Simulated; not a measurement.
## Computed against measured: atomisation enthalpy at 298 K

6 molecules with oxygen; the atomisation enthalpy at 298 K in kJ/mol, computed less measured. Shapes, held fixed at every level: PBE0-D4/def2-TZVP. Flexible molecules stand in one conformer, not always the lowest. Thermal terms are harmonic and unscaled (PBE0-D4/def2-TZVP); the spin-orbit lowering of the free atoms is taken from their spectra. Programs: an electronic-structure code. Measured values: Active Thermochemical Tables, CRC Handbook of Chemistry and Physics.

Levels: A = BHLYP-D4/def2-TZVPP; B = r2SCAN0-D4/def2-TZVPP; C = CCSD/def2-TZVPP.

```tsv
molecule	from tabulated heats	A	B	C
H2O2 (hydrogen peroxide)	1070	-115	-70	-79
CH4O (methanol)	2039	-75	-43	-78
C2H4O (oxirane)	2608	-111	-45	-119
C3H4F4O (2,2,3,3-tetrafluoro-1-propanol)	4651	-252	-102	-222
C4H10O (diethyl ether)	5549	-152	-66	-206
C4H9NO (isobutyramide)	5834	-185	-83	-254
```

(1) Sum up the errors.

## Answers

(1) 
| level | kind | mean error | mean absolute error | worst case |
| --- | --- | --- | --- | --- |
| BHLYP-D4/def2-TZVPP | global hybrid | -148.3 | 148.3 | C3H4F4O |
| r2SCAN0-D4/def2-TZVPP | global hybrid | -68.2 | 68.2 | C3H4F4O |
| CCSD/def2-TZVPP | coupled cluster or CI | -159.7 | 159.7 | C4H9NO |

On this set r2SCAN0-D4/def2-TZVPP has the smallest mean absolute error and CCSD/def2-TZVPP the largest. Without C4H9NO the largest would be that of BHLYP-D4/def2-TZVPP. BHLYP-D4/def2-TZVPP is too low in 6 of 6; r2SCAN0-D4/def2-TZVPP is too low in 6 of 6; CCSD/def2-TZVPP is too low in 6 of 6. The heats of C3H4F4O come from older tables and can be uncertain by 10 kJ/mol or more. Heats of the atoms come from ATcT where it has them. The largest two are near a tie. For CCSD/def2-TZVPP the error tends to grow with the atomisation enthalpy. Correlated wave functions converge slowly with the basis. CCSD also lacks the triples, which bind further. The set is small.

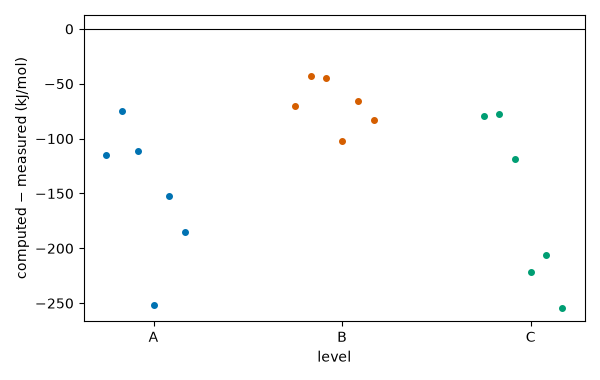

Errors of each level, one point a molecule.

Run times: 24 timed runs behind this (inputs of 4 to 15 atoms) needed 0.5 s to 2.9 min of wall time each (median 2.5 s), on 2 to 4 threads of AMD EPYC 7R13 or Intel Xeon 6975P-C (where recorded), plus one NVIDIA H100 GPU for 8 of the runs. Of these: BHLYP-D4/def2-TZVPP single point (6 runs), 0.5 to 2.4 s each on 2 to 4 threads, plus one NVIDIA H100 GPU for 2 of the runs; PBE0-D4/def2-TZVP vibrational analysis (6 runs), 4 s to 2 min each on 2 to 4 threads, plus one NVIDIA H100 GPU for 2 of the runs. This isn't a like-for-like benchmark. Some hosts and some GPUs were shared, and the program was a development build.
